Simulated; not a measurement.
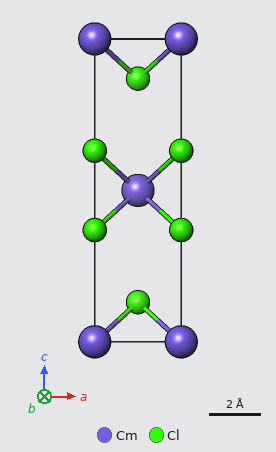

Solid CmCl2 (built on the MoSi2 type) (coarse preliminary run), before the relaxation. The picture is a ball-and-stick view of the conventional cell (2 times the calculation's cell), seen along the b axis. Lengths and directions refer to the drawn axes.

Case: volume 23.700 Å^3/atom.

These are results of DFT PBEsol, scalar-relativistic, plane waves, PAW, not measurements.

Input
```yaml
crystal:
  lattice:
    - [-1.718618081, 1.718618081, 6.0180866793]
    - [1.718618081, -1.718618081, 6.0180866793]
    - [1.718618081, 1.718618081, -6.0180866793]
  atoms:
    - { symbol: Cm, position: [0.0, 0.0, 0.0], spin: 7.3 }
    - { symbol: Cl, position: [0.3690374604, 0.3690374604, 0.0] }
    - { symbol: Cl, position: [0.6309625396, 0.6309625396, 0.0] }
basis:
  ecutwfc: 420
  ecutrho_ratio: 4
kpoints:
  mp_grid: { grid: [8, 8, 8] }
hamiltonian:
  xc: pbesol
scf:
  occupations: { method: gaussian, width: 0.05 }
output:
  forces: true
  stress: true
  eigenvalues: true
  populations: true
magnetization:
  spin_polarized: true
relax:
  f_tol: 0.01
  max_steps: 40
  cell: { stress_tol: 0.1, fix: [volume] }
```

### Where does the relaxation end?

The largest moves relative to the cell, 0.025 Å, are those of Cl2 and Cl3. Cl2 goes along +c. Cm stays in place. The drawn cell changes at constant volume: a = b 3.437 → 3.413 Å (−0.7 %), c 12.036 → 12.206 Å (+1.4 %). Near-neighbour distances that change, for instance: Cm1–Cl2 2.897 → 2.881 Å. The space group stays I4/mmm (No. 139). The energy falls by 1.4 meV per atom in 2 accepted moves (3 points after the start). Largest force component: 0.092 eV/Å at the start, 0.0033 eV/Å at the end. The pressure goes from −0.69 to 0.22 GPa. The SCF was repeated once at an unchanged geometry on a basis and grid sized afresh for the cell, which shifted the energy by less than 0.05 meV per atom at most. The run may lie on a higher electronic state than the lowest, so the end point isn't shown to be the ground-state structure. The run took of the order of 2.4 core-minutes on a shared host.

History of the run:

| step | E − E(0), meV/atom | largest force component, eV/Å | pressure, GPa | note |
| --- | --- | --- | --- | --- |
| 0 | 0.00 | 0.0917 | -0.69 |  |
| 1 | -1.08 | 0.0848 | 0.40 |  |
| 2 | -1.45 | 0.0033 | 0.22 |  |
| 3 | -1.45 | 0.0033 | 0.22 | same geometry, new basis |

Final geometry:

```
CELL_PARAMETERS angstrom
-1.70661 1.70661 6.10305
1.70661 -1.70661 6.10305
1.70661 1.70661 -6.10305
ATOMIC_POSITIONS crystal
Cm 0.00000 0.00000 0.00000
Cl 0.37113 0.37113 0.00000
Cl 0.62887 0.62887 0.00000
```

After the run, drawn alike:

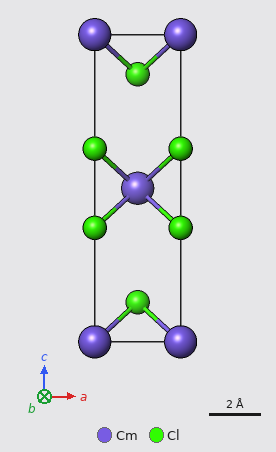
